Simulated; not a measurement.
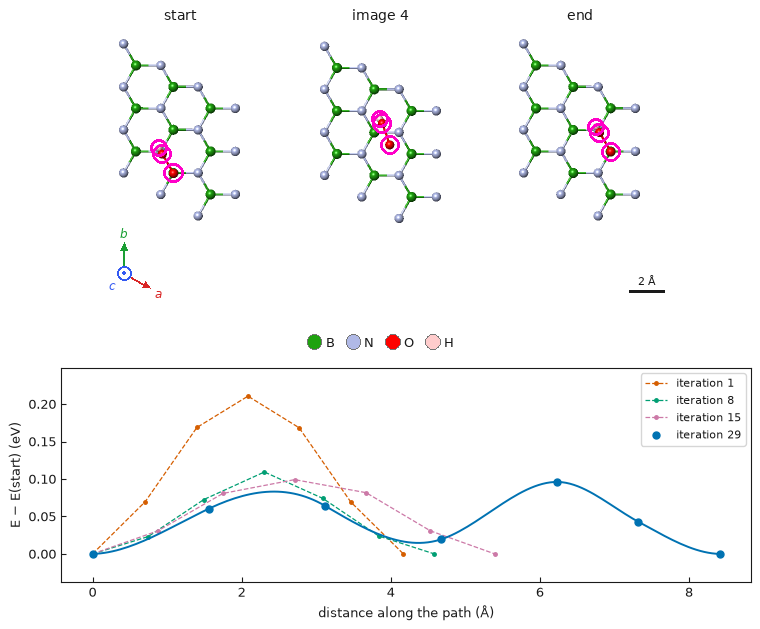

A nudged-elastic-band calculation for OOH on hBN monolayer (21 atoms in the cell). Images are numbered from 0 (start) to 6 (end). The plot follows the band through its iterations. Style: ball-and-stick. Shown: the simulation cell, with the vacuum cut short (origin moved), along the c axis. The atoms that move most are ringed. Bonds to atoms that aren't drawn are left out.

Theory: DFT PBEsol, scalar-relativistic, plane waves, PAW.

Input
```yaml
crystal:
  lattice:
    - [7.53, 0.0, 0.0]
    - [-3.765, 6.521171, 0.0]
    - [0.0, 0.0, 12.0]
  atoms:
    - { symbol: B, position: [0.01392521, 0.01232245, 0.07094801] }
    - { symbol: "N", position: [0.23646528, 0.12346574, 0.07107207] }
    - { symbol: B, position: [0.01435099, 0.34541327, 0.07124553] }
    - { symbol: "N", position: [0.23651371, 0.45678609, 0.0704948] }
    - { symbol: B, position: [0.01412668, 0.67915403, 0.0710976] }
    - { symbol: "N", position: [0.23646076, 0.79011268, 0.07150192] }
    - { symbol: B, position: [0.34623384, 0.01164001, 0.07305837] }
    - { symbol: "N", position: [0.56955736, 0.12372189, 0.08007737] }
    - { symbol: B, position: [0.34746966, 0.34583895, 0.07087912] }
    - { symbol: "N", position: [0.56983643, 0.4568317, 0.07111143] }
    - { symbol: B, position: [0.34788452, 0.67894499, 0.071269] }
    - { symbol: "N", position: [0.5696482, 0.7897663, 0.07132044] }
    - { symbol: B, position: [0.68177333, 0.01153793, 0.07754599] }
    - { symbol: "N", position: [0.90353032, 0.12364884, 0.07127188] }
    - { symbol: B, position: [0.68165275, 0.34704892, 0.07305198] }
    - { symbol: "N", position: [0.90317882, 0.45682897, 0.07153023] }
    - { symbol: B, position: [0.68097681, 0.67936834, 0.07095926] }
    - { symbol: "N", position: [0.90315387, 0.79014612, 0.07104523] }
    - { symbol: O, position: [0.68282312, 0.01026772, 0.29943481], spin: 0.4 }
    - { symbol: O, position: [0.58230477, 0.10910896, 0.31810376], spin: 0.14 }
    - { symbol: H, position: [0.55284197, 0.13941639, 0.24048059] }
magnetization:
  spin_polarized: true
basis:
  ecutwfc: 420.0
kpoints:
  mp_grid: { grid: [2, 2, 1] }
hamiltonian:
  xc: pbesol
scf:
  occupations: { method: gaussian, width: 0.05 }
  lower_state_search: "off"
neb:
  images: 5
  f_tol: 0.05
  initial_path: idpp
  max_iterations: 39
  spring: 2.0
  final_atoms:
    - { symbol: B, position: [0.01431015, 0.01270169, 0.07095926] }
    - { symbol: "N", position: [0.23648721, 0.12347947, 0.07104523] }
    - { symbol: B, position: [0.01510667, 0.34487128, 0.07754599] }
    - { symbol: "N", position: [0.23686366, 0.45698219, 0.07127188] }
    - { symbol: B, position: [0.01498609, 0.68038227, 0.07305198] }
    - { symbol: "N", position: [0.23651216, 0.79016232, 0.07153023] }
    - { symbol: B, position: [0.34746002, 0.01248738, 0.0710976] }
    - { symbol: "N", position: [0.5697941, 0.12344603, 0.07150192] }
    - { symbol: B, position: [0.34725855, 0.3456558, 0.07094801] }
    - { symbol: "N", position: [0.56979862, 0.45679909, 0.07107207] }
    - { symbol: B, position: [0.34768433, 0.67874662, 0.07124553] }
    - { symbol: "N", position: [0.56984705, 0.79011944, 0.0704948] }
    - { symbol: B, position: [0.68121786, 0.01227834, 0.071269] }
    - { symbol: "N", position: [0.90298154, 0.12309965, 0.07132044] }
    - { symbol: B, position: [0.67956718, 0.34497336, 0.07305837] }
    - { symbol: "N", position: [0.9028907, 0.45705524, 0.08007737] }
    - { symbol: B, position: [0.680803, 0.6791723, 0.07087912] }
    - { symbol: "N", position: [0.90316977, 0.79016505, 0.07111143] }
    - { symbol: O, position: [1.01615646, 0.34360107, 0.29943481] }
    - { symbol: O, position: [0.91563811, 0.44244231, 0.31810376] }
    - { symbol: H, position: [0.88617531, 0.47274974, 0.24048059] }
  order_check: true
```

Command:
```bash
dft run input.yaml --threads 2 --pin off --max-ram 5120MiB --backend cpu --events-out ev --progress --plain --runs-dir out
```

Question: How did the profile develop, and is the result final?

Answer: The run is converged, with reservations. The band converged in 29 iterations. The climbing image converged on the top of the path. A check of its curvatures didn't confirm a first-order saddle. The first iteration put the highest image at 0.211 eV. The barrier is about 0.096 eV in both directions, with image 4 at the top; the ends have the same energy. The profile has 2 maxima (images 2, 4) with a dip at image 3 (+0.019 eV), so the process runs in steps.

Limits of the set-up: the periodic images lie only 7.5 Å apart, so the values are limited by the cell's size.

The run took 37 min on 2 threads of Arm Neoverse V1, on a shared host, peak memory 2.2 GiB.
